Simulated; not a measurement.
## Run report: BHClF3, molecular dynamics (part 1 of 4)

System: BHClF3.
Method: RKS PBE0-D4/def2-SVP.

It belongs to a series of runs on one base structure; here: dynamics from the highest image of the converged band. Figures and captions count atoms from 1; the log counts them from 0 in places.

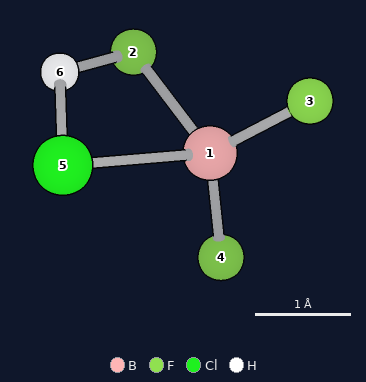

*The input geometry (ball-and-stick view, seen at a tilt; atoms are numbered from 1 in the order of the input).*

Bond lengths as drawn: B–Cl 2.02 Å, B–F 1.32 to 1.54 Å, Cl–H 1.57 Å and F–H 1.15 Å.

Summary:

```json
{"quantity": "outcome", "value": "finished"}
{"quantity": "mean temperature over the second half", "value": "1798 K"}
{"quantity": "trajectory", "value": "200 steps, 100 fs"}
{"quantity": "ensemble", "value": "nve"}
{"quantity": "temperature in the input", "value": "300.0 K"}
{"quantity": "time step", "value": "0.5 fs"}
{"quantity": "potential energy (last step)", "value": "−21347.2488 eV"}
{"quantity": "mean-field energy (last step)", "value": "−21347.1902 eV"}
{"quantity": "largest force (length of the vector) (last step)", "value": "1.512 eV/Å"}
{"quantity": "hardware", "value": "1 thread of Arm Neoverse V1, 24 GiB of memory available, shared host"}
{"quantity": "wall time", "value": "8.6 min"}
{"quantity": "peak memory", "value": "0.17 GiB"}
```

So short a trajectory is not equilibrated.

The input:
```yaml
crystal:
  periodic: [false, false, false]
  atoms:
    - { symbol: B, position_ang: [0.013142, -0.231067, 0.025392] }
    - { symbol: F, position_ang: [0.011075, 0.105895, 1.526726] }
    - { symbol: F, position_ang: [1.148006, 0.14737, -0.529529] }
    - { symbol: F, position_ang: [-1.146661, 0.083243, -0.517989] }
    - { symbol: Cl, position_ang: [0.069401, -2.177455, 0.547483] }
    - { symbol: H, position_ang: [0.042339, -1.042686, 1.629518] }
basis:
  gaussian: { orbitals: def2-SVP }
hamiltonian:
  xc: pbe0
  dispersion: d4
md:
  timestep: 0.5
  n_steps: 200
  ensemble: nve
  temperature: 300.0
  initial_velocities: maxwell_boltzmann
  seed: 5836
```

Run as:
```bash
dft run input.yaml --threads 1 --pin off --max-ram 2048MiB --backend cpu --events-out ev --progress --plain --runs-dir out
```

The program's output:
```
Engine: dft, aarch64-unknown-linux-gnu
Functional definition: PBE0
  parameter a = 0.25
  parameter kappa = 0.804
  parameter beta = 0.06672455060314922
  exchange = (1 - a)*pbe_x(kappa = kappa, mu = beta*pi^2/3) + a*exact_x
  correlation = pbe_c(beta = beta)
817 factors; integrals over basis functions are off by at most 3.4e-4 eV
mean field evaluation 1: about -21344.0777 eV, gradient 3.8e1 eV
mean field evaluation 2: about -21342.3853 eV, gradient 5.2e1 eV
mean field evaluation 4: about -21346.2641 eV, gradient 6.9e-1 eV
mean field evaluation 8: about -21346.3339 eV, gradient 5.8e-2 eV
mean field -21346.33389113 eV, -784.4633014342 hartree, gradient 1.4e-5 eV, S^2 0.000000; 0 other end points of the search recorded, 0 dependent functions left out
the calculation of the forces begins
reference -21346.33390996 eV, -784.4633021262 hartree; 25, 25 occupied and 54, 54 virtual orbitals, 817 factors
md step     0: t =     0.00 fs  T =   300.0 K  F+E_penalty+E_count = -21346.41917962 eV  E_kin = 0.155112 eV  conserved = -21346.26406762 eV  (24 SCF iters)
these checks for a lower state are left out or cut short: starts, cluster_reference, orbital_swaps, neighbouring_geometries, increment
817 factors; integrals over basis functions are off by at most 3.4e-4 eV
mean field evaluation 16: about -21346.2636 eV, gradient 1.8e-3 eV
mean field -21346.33217039 eV, -784.4632381982 hartree, gradient 1.1e-5 eV, S^2 0.000000; 0 other end points of the search recorded, 0 dependent functions left out
the calculation of the forces begins
reference -21346.33218922 eV, -784.4632388902 hartree; 25, 25 occupied and 54, 54 virtual orbitals, 817 factors
md step     1: t =     0.50 fs  T =   296.7 K  F+E_penalty+E_count = -21346.41744697 eV  E_kin = 0.153384 eV  conserved = -21346.26406268 eV  (31 SCF iters, 3 dispersion substeps)
[... from here on the SCF iterations and repeated set-up lines of each step are left out, up to the last step ...]
md step     2: t =     1.00 fs  T =   287.8 K  F+E_penalty+E_count = -21346.41286697 eV  E_kin = 0.148825 eV  conserved = -21346.26404204 eV  (31 SCF iters, 3 dispersion substeps)
md step     3: t =     1.50 fs  T =   274.2 K  F+E_penalty+E_count = -21346.40578282 eV  E_kin = 0.141776 eV  conserved = -21346.26400654 eV  (31 SCF iters, 3 dispersion substeps)
md step     4: t =     2.00 fs  T =   256.9 K  F+E_penalty+E_count = -21346.39677160 eV  E_kin = 0.132813 eV  conserved = -21346.26395863 eV  (31 SCF iters, 3 dispersion substeps)
md step     5: t =     2.50 fs  T =   237.3 K  F+E_penalty+E_count = -21346.38660323 eV  E_kin = 0.122701 eV  conserved = -21346.26390265 eV  (31 SCF iters, 3 dispersion substeps)
md step     6: t =     3.00 fs  T =   217.3 K  F+E_penalty+E_count = -21346.37617172 eV  E_kin = 0.112327 eV  conserved = -21346.26384433 eV  (31 SCF iters, 3 dispersion substeps)
md step     7: t =     3.50 fs  T =   198.5 K  F+E_penalty+E_count = -21346.36640527 eV  E_kin = 0.102615 eV  conserved = -21346.26378997 eV  (31 SCF iters, 3 dispersion substeps)
md step     8: t =     4.00 fs  T =   182.6 K  F+E_penalty+E_count = -21346.35816835 eV  E_kin = 0.094423 eV  conserved = -21346.26374527 eV  (25 SCF iters, 3 dispersion substeps)
md step     9: t =     4.50 fs  T =   171.1 K  F+E_penalty+E_count = -21346.35217303 eV  E_kin = 0.088459 eV  conserved = -21346.26371413 eV  (25 SCF iters, 3 dispersion substeps)
md step    10: t =     5.00 fs  T =   164.8 K  F+E_penalty+E_count = -21346.34891753 eV  E_kin = 0.085220 eV  conserved = -21346.26369783 eV  (31 SCF iters, 3 dispersion substeps)
md step    11: t =     5.50 fs  T =   164.3 K  F+E_penalty+E_count = -21346.34866401 eV  E_kin = 0.084969 eV  conserved = -21346.26369498 eV  (31 SCF iters, 3 dispersion substeps)
md step    12: t =     6.00 fs  T =   169.7 K  F+E_penalty+E_count = -21346.35145799 eV  E_kin = 0.087756 eV  conserved = -21346.26370184 eV  (31 SCF iters, 3 dispersion substeps)
md step    13: t =     6.50 fs  T =   180.8 K  F+E_penalty+E_count = -21346.35718194 eV  E_kin = 0.093468 eV  conserved = -21346.26371370 eV  (31 SCF iters, 3 dispersion substeps)
md step    14: t =     7.00 fs  T =   197.1 K  F+E_penalty+E_count = -21346.36562701 eV  E_kin = 0.101901 eV  conserved = -21346.26372650 eV  (31 SCF iters, 3 dispersion substeps)
md step    15: t =     7.50 fs  T =   218.2 K  F+E_penalty+E_count = -21346.37656215 eV  E_kin = 0.112826 eV  conserved = -21346.26373616 eV  (31 SCF iters, 3 dispersion substeps)
md step    16: t =     8.00 fs  T =   243.8 K  F+E_penalty+E_count = -21346.38978998 eV  E_kin = 0.126048 eV  conserved = -21346.26374169 eV  (26 SCF iters, 3 dispersion substeps)
md step    17: t =     8.50 fs  T =   273.5 K  F+E_penalty+E_count = -21346.40517003 eV  E_kin = 0.141425 eV  conserved = -21346.26374454 eV  (31 SCF iters, 3 dispersion substeps)
md step    18: t =     9.00 fs  T =   307.2 K  F+E_penalty+E_count = -21346.42260791 eV  E_kin = 0.158859 eV  conserved = -21346.26374861 eV  (30 SCF iters, 3 dispersion substeps)
md step    19: t =     9.50 fs  T =   344.7 K  F+E_penalty+E_count = -21346.44200734 eV  E_kin = 0.178247 eV  conserved = -21346.26375994 eV  (30 SCF iters, 3 dispersion substeps)
md step    20: t =    10.00 fs  T =   385.7 K  F+E_penalty+E_count = -21346.46318993 eV  E_kin = 0.199403 eV  conserved = -21346.26378646 eV  (30 SCF iters, 3 dispersion substeps)
md step    21: t =    10.50 fs  T =   429.3 K  F+E_penalty+E_count = -21346.48579216 eV  E_kin = 0.221957 eV  conserved = -21346.26383517 eV  (30 SCF iters, 3 dispersion substeps)
md step    22: t =    11.00 fs  T =   474.4 K  F+E_penalty+E_count = -21346.50916996 eV  E_kin = 0.245260 eV  conserved = -21346.26391034 eV  (30 SCF iters, 3 dispersion substeps)
md step    23: t =    11.50 fs  T =   519.0 K  F+E_penalty+E_count = -21346.53235099 eV  E_kin = 0.268343 eV  conserved = -21346.26400841 eV  (30 SCF iters, 3 dispersion substeps)
md step    24: t =    12.00 fs  T =   560.9 K  F+E_penalty+E_count = -21346.55410068 eV  E_kin = 0.289988 eV  conserved = -21346.26411300 eV  (31 SCF iters, 3 dispersion substeps)
md step    25: t =    12.50 fs  T =   597.6 K  F+E_penalty+E_count = -21346.57317210 eV  E_kin = 0.308980 eV  conserved = -21346.26419225 eV  (30 SCF iters, 3 dispersion substeps)
md step    26: t =    13.00 fs  T =   627.7 K  F+E_penalty+E_count = -21346.58877306 eV  E_kin = 0.324570 eV  conserved = -21346.26420315 eV  (30 SCF iters, 3 dispersion substeps)
md step    27: t =    13.50 fs  T =   651.9 K  F+E_penalty+E_count = -21346.60117040 eV  E_kin = 0.337061 eV  conserved = -21346.26410969 eV  (30 SCF iters, 3 dispersion substeps)
md step    28: t =    14.00 fs  T =   673.6 K  F+E_penalty+E_count = -21346.61216684 eV  E_kin = 0.348257 eV  conserved = -21346.26390949 eV  (30 SCF iters, 3 dispersion substeps)
md step    29: t =    14.50 fs  T =   699.0 K  F+E_penalty+E_count = -21346.62505381 eV  E_kin = 0.361395 eV  conserved = -21346.26365910 eV  (31 SCF iters, 3 dispersion substeps)
md step    30: t =    15.00 fs  T =   735.5 K  F+E_penalty+E_count = -21346.64372295 eV  E_kin = 0.380257 eV  conserved = -21346.26346557 eV  (30 SCF iters, 3 dispersion substeps)
md step    31: t =    15.50 fs  T =   788.4 K  F+E_penalty+E_count = -21346.67108435 eV  E_kin = 0.407649 eV  conserved = -21346.26343555 eV  (30 SCF iters, 3 dispersion substeps)
md step    32: t =    16.00 fs  T =   858.6 K  F+E_penalty+E_count = -21346.70754333 eV  E_kin = 0.443936 eV  conserved = -21346.26360688 eV  (30 SCF iters, 3 dispersion substeps)
md step    33: t =    16.50 fs  T =   941.1 K  F+E_penalty+E_count = -21346.75049608 eV  E_kin = 0.486577 eV  conserved = -21346.26391952 eV  (30 SCF iters, 3 dispersion substeps)
md step    34: t =    17.00 fs  T =  1027.0 K  F+E_penalty+E_count = -21346.79524861 eV  E_kin = 0.530998 eV  conserved = -21346.26425081 eV  (26 SCF iters, 3 dispersion substeps)
md step    35: t =    17.50 fs  T =  1107.0 K  F+E_penalty+E_count = -21346.83684571 eV  E_kin = 0.572359 eV  conserved = -21346.26448643 eV  (30 SCF iters, 3 dispersion substeps)
md step    36: t =    18.00 fs  T =  1174.4 K  F+E_penalty+E_count = -21346.87179323 eV  E_kin = 0.607223 eV  conserved = -21346.26457056 eV  (30 SCF iters, 3 dispersion substeps)
md step    37: t =    18.50 fs  T =  1227.0 K  F+E_penalty+E_count = -21346.89892228 eV  E_kin = 0.634407 eV  conserved = -21346.26451491 eV  (30 SCF iters, 3 dispersion substeps)
md step    38: t =    19.00 fs  T =  1266.6 K  F+E_penalty+E_count = -21346.91925713 eV  E_kin = 0.654886 eV  conserved = -21346.26437133 eV  (30 SCF iters, 3 dispersion substeps)
md step    39: t =    19.50 fs  T =  1297.8 K  F+E_penalty+E_count = -21346.93523641 eV  E_kin = 0.671034 eV  conserved = -21346.26420256 eV  (30 SCF iters, 3 dispersion substeps)
md step    40: t =    20.00 fs  T =  1326.2 K  F+E_penalty+E_count = -21346.94974158 eV  E_kin = 0.685681 eV  conserved = -21346.26406080 eV  (30 SCF iters, 3 dispersion substeps)
md step    41: t =    20.50 fs  T =  1356.3 K  F+E_penalty+E_count = -21346.96526351 eV  E_kin = 0.701284 eV  conserved = -21346.26397960 eV  (30 SCF iters, 3 dispersion substeps)
md step    42: t =    21.00 fs  T =  1391.3 K  F+E_penalty+E_count = -21346.98334112 eV  E_kin = 0.719366 eV  conserved = -21346.26397513 eV  (30 SCF iters, 3 dispersion substeps)
md step    43: t =    21.50 fs  T =  1431.7 K  F+E_penalty+E_count = -21347.00427245 eV  E_kin = 0.740222 eV  conserved = -21346.26405039 eV  (30 SCF iters, 3 dispersion substeps)
md step    44: t =    22.00 fs  T =  1475.4 K  F+E_penalty+E_count = -21347.02704998 eV  E_kin = 0.762854 eV  conserved = -21346.26419612 eV  (30 SCF iters, 3 dispersion substeps)
md step    45: t =    22.50 fs  T =  1518.4 K  F+E_penalty+E_count = -21347.04949190 eV  E_kin = 0.785099 eV  conserved = -21346.26439283 eV  (30 SCF iters, 3 dispersion substeps)
md step    46: t =    23.00 fs  T =  1554.9 K  F+E_penalty+E_count = -21347.06856196 eV  E_kin = 0.803955 eV  conserved = -21346.26460739 eV  (30 SCF iters, 3 dispersion substeps)
md step    47: t =    23.50 fs  T =  1578.4 K  F+E_penalty+E_count = -21347.08091150 eV  E_kin = 0.816121 eV  conserved = -21346.26479094 eV  (30 SCF iters, 3 dispersion substeps)
md step    48: t =    24.00 fs  T =  1583.6 K  F+E_penalty+E_count = -21347.08366532 eV  E_kin = 0.818784 eV  conserved = -21346.26488086 eV  (30 SCF iters, 3 dispersion substeps)
md step    49: t =    24.50 fs  T =  1567.7 K  F+E_penalty+E_count = -21347.07539678 eV  E_kin = 0.810581 eV  conserved = -21346.26481598 eV  (30 SCF iters, 3 dispersion substeps)
md step    50: t =    25.00 fs  T =  1532.8 K  F+E_penalty+E_count = -21347.05706144 eV  E_kin = 0.792498 eV  conserved = -21346.26456352 eV  (30 SCF iters, 3 dispersion substeps)
md step    51: t =    25.50 fs  T =  1486.0 K  F+E_penalty+E_count = -21347.03246998 eV  E_kin = 0.768309 eV  conserved = -21346.26416098 eV  (30 SCF iters, 3 dispersion substeps)
md step    52: t =    26.00 fs  T =  1439.0 K  F+E_penalty+E_count = -21347.00775020 eV  E_kin = 0.744043 eV  conserved = -21346.26370770 eV  (24 SCF iters, 3 dispersion substeps)
md step    53: t =    26.50 fs  T =  1404.7 K  F+E_penalty+E_count = -21346.98968232 eV  E_kin = 0.726311 eV  conserved = -21346.26337160 eV  (29 SCF iters, 3 dispersion substeps)
md step    54: t =    27.00 fs  T =  1392.6 K  F+E_penalty+E_count = -21346.98328580 eV  E_kin = 0.720004 eV  conserved = -21346.26328158 eV  (29 SCF iters, 3 dispersion substeps)
md step    55: t =    27.50 fs  T =  1405.1 K  F+E_penalty+E_count = -21346.98993338 eV  E_kin = 0.726475 eV  conserved = -21346.26345811 eV  (29 SCF iters, 3 dispersion substeps)
md step    56: t =    28.00 fs  T =  1437.5 K  F+E_penalty+E_count = -21347.00704093 eV  E_kin = 0.743237 eV  conserved = -21346.26380414 eV  (29 SCF iters, 3 dispersion substeps)
md step    57: t =    28.50 fs  T =  1480.2 K  F+E_penalty+E_count = -21347.02947423 eV  E_kin = 0.765304 eV  conserved = -21346.26417011 eV  (29 SCF iters, 3 dispersion substeps)
md step    58: t =    29.00 fs  T =  1522.7 K  F+E_penalty+E_count = -21347.05175407 eV  E_kin = 0.787318 eV  conserved = -21346.26443601 eV  (29 SCF iters, 3 dispersion substeps)
md step    59: t =    29.50 fs  T =  1557.5 K  F+E_penalty+E_count = -21347.06986831 eV  E_kin = 0.805315 eV  conserved = -21346.26455370 eV  (29 SCF iters, 3 dispersion substeps)
md step    60: t =    30.00 fs  T =  1581.1 K  F+E_penalty+E_count = -21347.08204490 eV  E_kin = 0.817507 eV  conserved = -21346.26453820 eV  (29 SCF iters, 3 dispersion substeps)
md step    61: t =    30.50 fs  T =  1593.9 K  F+E_penalty+E_count = -21347.08856449 eV  E_kin = 0.824128 eV  conserved = -21346.26443651 eV  (28 SCF iters, 3 dispersion substeps)
md step    62: t =    31.00 fs  T =  1599.0 K  F+E_penalty+E_count = -21347.09105759 eV  E_kin = 0.826758 eV  conserved = -21346.26429961 eV  (30 SCF iters, 3 dispersion substeps)
md step    63: t =    31.50 fs  T =  1600.5 K  F+E_penalty+E_count = -21347.09171018 eV  E_kin = 0.827542 eV  conserved = -21346.26416842 eV  (30 SCF iters, 3 dispersion substeps)
md step    64: t =    32.00 fs  T =  1602.5 K  F+E_penalty+E_count = -21347.09260472 eV  E_kin = 0.828536 eV  conserved = -21346.26406897 eV  (30 SCF iters, 3 dispersion substeps)
md step    65: t =    32.50 fs  T =  1607.7 K  F+E_penalty+E_count = -21347.09526547 eV  E_kin = 0.831243 eV  conserved = -21346.26402217 eV  (30 SCF iters, 3 dispersion substeps)
md step    66: t =    33.00 fs  T =  1617.5 K  F+E_penalty+E_count = -21347.10035587 eV  E_kin = 0.836321 eV  conserved = -21346.26403524 eV  (30 SCF iters, 3 dispersion substeps)
md step    67: t =    33.50 fs  T =  1631.3 K  F+E_penalty+E_count = -21347.10754519 eV  E_kin = 0.843427 eV  conserved = -21346.26411796 eV  (30 SCF iters, 3 dispersion substeps)
md step    68: t =    34.00 fs  T =  1646.4 K  F+E_penalty+E_count = -21347.11547550 eV  E_kin = 0.851230 eV  conserved = -21346.26424548 eV  (30 SCF iters, 3 dispersion substeps)
md step    69: t =    34.50 fs  T =  1658.7 K  F+E_penalty+E_count = -21347.12200956 eV  E_kin = 0.857614 eV  conserved = -21346.26439574 eV  (26 SCF iters, 3 dispersion substeps)
md step    70: t =    35.00 fs  T =  1663.6 K  F+E_penalty+E_count = -21347.12469011 eV  E_kin = 0.860170 eV  conserved = -21346.26451962 eV  (29 SCF iters, 3 dispersion substeps)
md step    71: t =    35.50 fs  T =  1657.5 K  F+E_penalty+E_count = -21347.12153988 eV  E_kin = 0.856996 eV  conserved = -21346.26454419 eV  (29 SCF iters, 3 dispersion substeps)
md step    72: t =    36.00 fs  T =  1639.5 K  F+E_penalty+E_count = -21347.11210261 eV  E_kin = 0.847677 eV  conserved = -21346.26442570 eV  (29 SCF iters, 3 dispersion substeps)
md step    73: t =    36.50 fs  T =  1613.3 K  F+E_penalty+E_count = -21347.09826223 eV  E_kin = 0.834120 eV  conserved = -21346.26414221 eV  (29 SCF iters, 3 dispersion substeps)
md step    74: t =    37.00 fs  T =  1587.2 K  F+E_penalty+E_count = -21347.08441972 eV  E_kin = 0.820659 eV  conserved = -21346.26376119 eV  (29 SCF iters, 3 dispersion substeps)
md step    75: t =    37.50 fs  T =  1572.4 K  F+E_penalty+E_count = -21347.07640445 eV  E_kin = 0.812977 eV  conserved = -21346.26342768 eV  (29 SCF iters, 3 dispersion substeps)
md step    76: t =    38.00 fs  T =  1578.1 K  F+E_penalty+E_count = -21347.07926181 eV  E_kin = 0.815962 eV  conserved = -21346.26330025 eV  (29 SCF iters, 3 dispersion substeps)
md step    77: t =    38.50 fs  T =  1608.1 K  F+E_penalty+E_count = -21347.09489356 eV  E_kin = 0.831441 eV  conserved = -21346.26345216 eV  (29 SCF iters, 3 dispersion substeps)
md step    78: t =    39.00 fs  T =  1657.8 K  F+E_penalty+E_count = -21347.12097093 eV  E_kin = 0.857150 eV  conserved = -21346.26382047 eV  (29 SCF iters, 3 dispersion substeps)
md step    79: t =    39.50 fs  T =  1716.7 K  F+E_penalty+E_count = -21347.15185859 eV  E_kin = 0.887612 eV  conserved = -21346.26424700 eV  (30 SCF iters, 3 dispersion substeps)
md step    80: t =    40.00 fs  T =  1772.4 K  F+E_penalty+E_count = -21347.18096237 eV  E_kin = 0.916387 eV  conserved = -21346.26457525 eV  (30 SCF iters, 3 dispersion substeps)
md step    81: t =    40.50 fs  T =  1814.9 K  F+E_penalty+E_count = -21347.20310212 eV  E_kin = 0.938379 eV  conserved = -21346.26472353 eV  (29 SCF iters, 3 dispersion substeps)
md step    82: t =    41.00 fs  T =  1839.5 K  F+E_penalty+E_count = -21347.21581281 eV  E_kin = 0.951116 eV  conserved = -21346.26469683 eV  (30 SCF iters, 3 dispersion substeps)
md step    83: t =    41.50 fs  T =  1846.7 K  F+E_penalty+E_count = -21347.21935863 eV  E_kin = 0.954808 eV  conserved = -21346.26455028 eV  (30 SCF iters, 3 dispersion substeps)
md step    84: t =    42.00 fs  T =  1840.4 K  F+E_penalty+E_count = -21347.21592311 eV  E_kin = 0.951570 eV  conserved = -21346.26435343 eV  (30 SCF iters, 3 dispersion substeps)
md step    85: t =    42.50 fs  T =  1826.5 K  F+E_penalty+E_count = -21347.20854688 eV  E_kin = 0.944383 eV  conserved = -21346.26416365 eV  (30 SCF iters, 3 dispersion substeps)
md step    86: t =    43.00 fs  T =  1810.7 K  F+E_penalty+E_count = -21347.20020909 eV  E_kin = 0.936190 eV  conserved = -21346.26401947 eV  (31 SCF iters, 3 dispersion substeps)
md step    87: t =    43.50 fs  T =  1797.2 K  F+E_penalty+E_count = -21347.19318970 eV  E_kin = 0.929248 eV  conserved = -21346.26394218 eV  (26 SCF iters, 3 dispersion substeps)
md step    88: t =    44.00 fs  T =  1788.6 K  F+E_penalty+E_count = -21347.18870291 eV  E_kin = 0.924762 eV  conserved = -21346.26394051 eV  (31 SCF iters, 3 dispersion substeps)
md step    89: t =    44.50 fs  T =  1784.6 K  F+E_penalty+E_count = -21347.18674494 eV  E_kin = 0.922732 eV  conserved = -21346.26401325 eV  (31 SCF iters, 3 dispersion substeps)
md step    90: t =    45.00 fs  T =  1783.2 K  F+E_penalty+E_count = -21347.18612298 eV  E_kin = 0.921975 eV  conserved = -21346.26414807 eV  (30 SCF iters, 3 dispersion substeps)
md step    91: t =    45.50 fs  T =  1780.1 K  F+E_penalty+E_count = -21347.18468108 eV  E_kin = 0.920365 eV  conserved = -21346.26431619 eV  (30 SCF iters, 3 dispersion substeps)
md step    92: t =    46.00 fs  T =  1770.3 K  F+E_penalty+E_count = -21347.17978441 eV  E_kin = 0.915314 eV  conserved = -21346.26447059 eV  (30 SCF iters, 3 dispersion substeps)
md step    93: t =    46.50 fs  T =  1749.5 K  F+E_penalty+E_count = -21347.16909931 eV  E_kin = 0.904554 eV  conserved = -21346.26454538 eV  (30 SCF iters, 3 dispersion substeps)
md step    94: t =    47.00 fs  T =  1715.8 K  F+E_penalty+E_count = -21347.15162031 eV  E_kin = 0.887145 eV  conserved = -21346.26447500 eV  (30 SCF iters, 3 dispersion substeps)
md step    95: t =    47.50 fs  T =  1671.9 K  F+E_penalty+E_count = -21347.12865517 eV  E_kin = 0.864428 eV  conserved = -21346.26422708 eV  (30 SCF iters, 3 dispersion substeps)
md step    96: t =    48.00 fs  T =  1625.4 K  F+E_penalty+E_count = -21347.10424196 eV  E_kin = 0.840398 eV  conserved = -21346.26384426 eV  (30 SCF iters, 3 dispersion substeps)
```
